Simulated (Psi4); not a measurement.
**MoO3 (molybdenum trioxide) at B2PLYP/def2-SVPD (core potential, density fitting for correlation)**

What is the energy change on altering one bond length of MoO3 (molybdenum trioxide) at B2PLYP/def2-SVPD (core potential, density fitting for correlation)? 

The results are computed with Psi4 1.11.

2 further runs of the same task are left out: 2 set aside as unsound or not needed.

### 1 The system as given

MoO3 has 4 atoms, charge 0, and is taken as a singlet. As SMILES, `[O]=[Mo](=[O])=[O]`. The shape is that of a PBE0-D4/def2-TZVP optimisation.

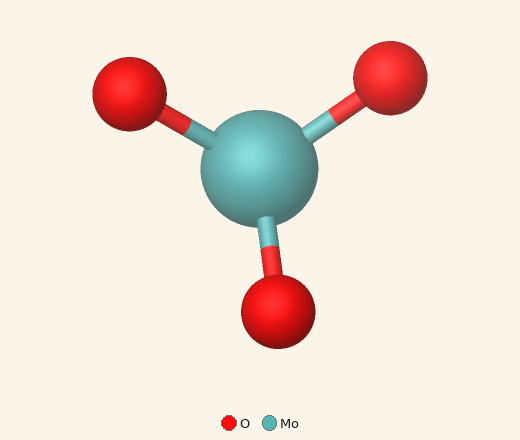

Viewed from a chosen angle; oxygen red, molybdenum teal.

### 2 A single-point energy at B2PLYP/def2-SVPD (core potential, density fitting for correlation)

Input file job.json:

```json
{
 "schema_name": "qcschema_input",
 "schema_version": 1,
 "molecule": {
  "schema_name": "qcschema_molecule",
  "schema_version": 2,
  "symbols": ["O", "Mo", "O", "O"],
  "geometry": [-1.82925489, -0.28308097, 2.38577923, -0.26097118, -0.63589284, -0.37851214, 2.84781727, -1.14819759, 0.16780768, -0.65233346, 1.95322092, -2.21362518],
  "molecular_charge": 0,
  "molecular_multiplicity": 1,
  "fix_symmetry": "c1",
  "fix_com": true,
  "fix_orientation": true
 },
 "driver": "energy",
 "model": {
  "method": "b2plyp",
  "basis": "def2-SVPD"
 },
 "keywords": {
  "puream": true,
  "e_convergence": 1e-09,
  "d_convergence": 1e-08,
  "scf_type": "pk",
  "dft_radial_points": 99,
  "dft_spherical_points": 590,
  "num_frozen_docc": 3
 }
}
```

Launch:

```bash
psi4 --qcschema job.json -n 1 --memory 1600MB
```

stdout:

```text
[...]
    !!!  WARNING: ECP capability is in beta. Please check occupations closely.  !!!
[...]
  Running in c1 symmetry.
[...]
  Nuclear repulsion =  141.662163929513753
[...]
  Multiplicity = 1
[...]
  Nalpha       = 19
  Nbeta        = 19
[...]
    Number of basis functions: 103
[...]
   @RKS iter   1:  -291.99270085294313   -5.86541e-02   1.54614e-02 ADIIS/DIIS
[...]
   @RKS iter  16:  -293.09907449257827   -4.37694e-12   8.00452e-09 DIIS
[...]
    Orbital Energies [Eh]
    ---------------------
    Doubly Occupied:
       1A    -19.775402     2A    -19.775386     3A    -19.775368
       4A     -2.934327     5A     -1.879427     6A     -1.879413
       7A     -1.864190     8A     -1.066936     9A     -1.047927
      10A     -1.047910    11A     -0.533506    12A     -0.533501
      13A     -0.497548    14A     -0.497528    15A     -0.496769
      16A     -0.408903    17A     -0.398748    18A     -0.398743
      19A     -0.396818
[...]
  @RKS Final Energy:  -293.09907449257827
   => Energetics <=
    Nuclear Repulsion Energy =            141.6621639295137527
    One-Electron Energy =                -707.6000787506330880
    Two-Electron Energy =                 288.9030002848228378
    DFT Exchange-Correlation Energy =     -16.0641599562817845
    Empirical Dispersion Energy =           0.0000000000000000
    VV10 Nonlocal Energy =                  0.0000000000000000
    Total Energy =                       -293.0990744925782678
[...]
 Multipole Moments:
 ------------------------------------------------------------------------------------
     Multipole            Electronic (a.u.)      Nuclear  (a.u.)        Total (a.u.)
 ------------------------------------------------------------------------------------
 L = 1.  Multiply by 2.5417464519 to convert [e a0] to [Debye]
 Dipole X            :         -0.0482661           -0.7237652           -0.7720312
 Dipole Y            :          3.0949285           -4.7269609           -1.6320324
 Dipole Z            :          1.5881535           -2.5794761           -0.9913227
 Magnitude           :                                                    2.0596802
[...]
```

The result, in JSON:

```text
{
 "driver": "energy",
 "model": {
  "method": "b2plyp",
  "basis": "def2-SVPD"
 },
 "success": true,
 "return_result": -293.4838302488986,
 "properties": {
  "calcinfo_nbasis": 103,
  "calcinfo_nmo": 103,
  "calcinfo_nalpha": 19,
  "calcinfo_nbeta": 19,
  "calcinfo_natom": 4,
  "nuclear_repulsion_energy": 141.66216392951375,
  "return_energy": -293.4838302488986,
  "scf_one_electron_energy": -707.6000787506331,
  "scf_two_electron_energy": 288.90300028482284,
  "scf_xc_energy": -16.064159956281785,
  "scf_dipole_moment": [-0.7720312294516052, -1.6320323758126216, -0.9913226607153212],
  "scf_total_energy": -293.09907449257827,
  "scf_iterations": 16
 }
}
```

It took 21 s on 1 thread of Intel Xeon Platinum 8259CL at 2.50GHz (Skylake/Cascade Lake), shared host; peak memory 0.64 GiB.

### 3 The distorted shape at the same level

Input file input.inp:

```
memory 1600 MB

molecule {
  0 1
  O     -2.284080     0.067080     1.031220
  Mo    -1.454180    -0.119620    -0.431580
  O      1.507000    -0.607600     0.088800
  O     -1.661280     1.250480    -1.402680
  symmetry c1
}

set globals {
  basis                def2-SVPD
  puream               true
  e_convergence        1e-09
  d_convergence        1e-08
  scf_type             pk
  dft_radial_points    99
  dft_spherical_points 590
  num_frozen_docc      3
}

result, w = energy("b2plyp", return_wfn=True)
print_variables()
```

Launch:

```bash
psi4 -n 1 input.inp input.out
```

input.out:

```text
[...]
    !!!  WARNING: ECP capability is in beta. Please check occupations closely.  !!!
[...]
  Running in c1 symmetry.
[...]
  Nuclear repulsion =  118.791893625696957
[...]
  Multiplicity = 1
[...]
  Nalpha       = 19
  Nbeta        = 19
[...]
    Number of basis functions: 103
[...]
   @RKS iter   1:  -290.80148244924214    6.43335e-01   1.74926e-02 DIIS/ADIIS
[...]
   @RKS iter  57:  -292.83678017651170   -1.08628e-10   9.00962e-09 DIIS
[...]
    Orbital Energies [Eh]
    ---------------------
    Doubly Occupied:
       1A    -19.818842     2A    -19.805871     3A    -19.805849
       4A     -2.922599     5A     -1.879386     6A     -1.864283
       7A     -1.829643     8A     -1.078130     9A     -1.065939
      10A     -1.008281    11A     -0.535578    12A     -0.527550
      13A     -0.485806    14A     -0.474223    15A     -0.457737
      16A     -0.419534    17A     -0.408069    18A     -0.403529
      19A     -0.297109
[...]
  @RKS Final Energy:  -292.83678017651170
   => Energetics <=
    Nuclear Repulsion Energy =            118.7918936256969573
    One-Electron Energy =                -661.6461769811671729
    Two-Electron Energy =                 265.9730827761483170
    DFT Exchange-Correlation Energy =     -15.9555795971897805
    Empirical Dispersion Energy =           0.0000000000000000
    VV10 Nonlocal Energy =                  0.0000000000000000
    Total Energy =                       -292.8367801765116951
[...]
 Multipole Moments:
 ------------------------------------------------------------------------------------
     Multipole            Electronic (a.u.)      Nuclear  (a.u.)        Total (a.u.)
 ------------------------------------------------------------------------------------
 L = 1.  Multiply by 2.5417464519 to convert [e a0] to [Debye]
 Dipole X            :        -14.6537202           13.9403804           -0.7133398
 Dipole Y            :         -9.3466689            7.7434322           -1.6032367
 Dipole Z            :         -8.2946562            7.3323598           -0.9622964
 Magnitude           :                                                    2.0013086
[...]
```

It took 53 s on 1 thread of Intel Xeon Platinum 8259CL at 2.50GHz (Skylake/Cascade Lake), shared host; peak memory 0.71 GiB.

### 4 Summary of results

At B2PLYP/def2-SVPD (core potential, density fitting for correlation), 3 core orbitals frozen:

| quantity | value |
| --- | --- |
| first shape: total energy | -293.48383 Eh |
| first shape: HOMO energy (SCF part's orbitals) | -10.80 eV |
| first shape: LUMO energy (SCF part's orbitals) | -3.96 eV |
| first shape: HOMO–LUMO gap (SCF part's orbitals) | 6.84 eV |
| distorted shape: total energy | -293.21668 Eh |
| distorted shape: HOMO energy (SCF part's orbitals) | -8.08 eV |
| distorted shape: LUMO energy (SCF part's orbitals) | -4.46 eV |
| distorted shape: HOMO–LUMO gap (SCF part's orbitals) | 3.62 eV |
| energy change with the Mo2–O3 bond stretched from 1.692 to 3.046 Å | 7.270 eV |

With the Mo2–O3 bond stretched from 1.692 to 3.046 Å the energy rises by 7.27 eV (701 kJ/mol). The first shape isn't relaxed at this level, so the change isn't measured from a minimum. A restricted reference can't describe the breaking bond well at this length.
